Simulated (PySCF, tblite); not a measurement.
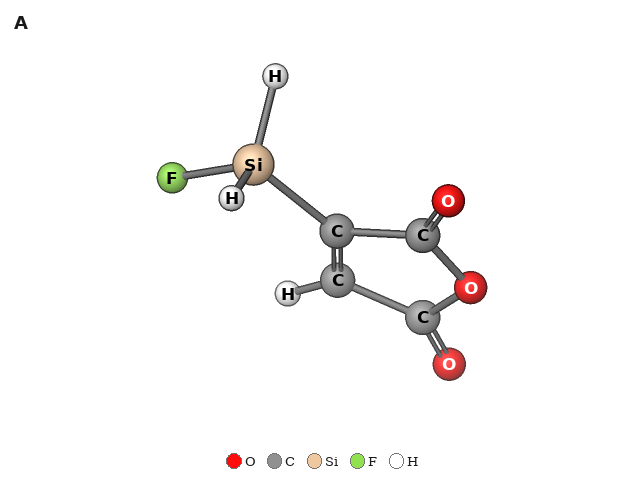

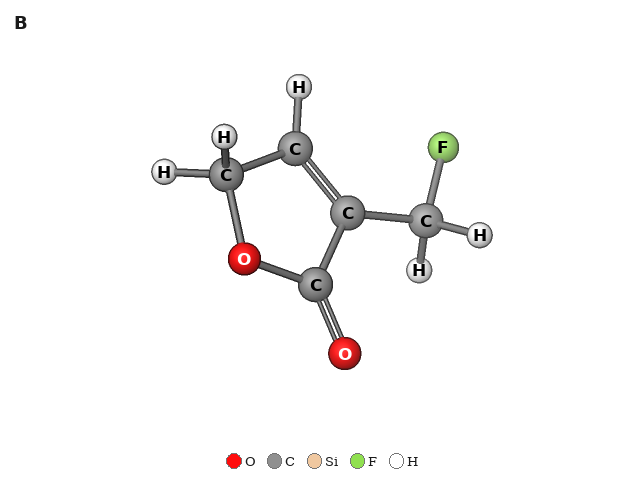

Two related species, optimised with GFN2-xTB; properties computed with PySCF 2.14.0. Both: charge 0, singlet.

What are A and B?

A is C4H3FO3Si (O=C1C=C([SiH2]F)C(=O)O1), B is C5H5FO2 (O=C1OCC=C1CF).

Compare them. With PBE0/pcSseg-1: dipole moment (D), HOMO–LUMO gap (eV), HOMO energy (Kohn–Sham orbital) (eV), shielding of F (ppm), Hirshfeld charge of F (e), IAO charge of F (e). With PBE0/def2-SVPD: lowest vertical singlet excitation (eV), mean static polarisability (bohr³).

| quantity | A | B |
| --- | --- | --- |
| dipole moment (D) | 2.99 | 3.53 |
| HOMO–LUMO gap (eV) | 5.34 | 6.83 |
| HOMO energy (Kohn–Sham orbital) (eV) | −8.87 | −8.24 |
| shielding of F (ppm) | 405.7 | 439.7 |
| Hirshfeld charge of F (e) | −0.20 | −0.11 |
| IAO charge of F (e) | −0.54 | −0.32 |
| lowest vertical singlet excitation (eV) | 3.67 | 5.05 |
| mean static polarisability (bohr³) | 77.8 | 63.7 |

Each is one conformer, and GFN2-xTB frequency runs at these geometries show minima.

The geometry is semi-empirical. Around Si such bond lengths and angles can be off by a tenth of an ångström or more and by several degrees, and values that hang on the shape move with them.

Wall time of the runs with 12 to 13 atoms in the input: PBE0/pcSseg-1 NMR shielding in PySCF (2 runs), 18 to 20 s each; TDDFT PBE0/def2-SVPD in PySCF (2 runs), 32 to 43 s each. They ran on one thread of Arm Neoverse V1. Each time covers all that its run computed. The hosts were shared, so the times are rough.
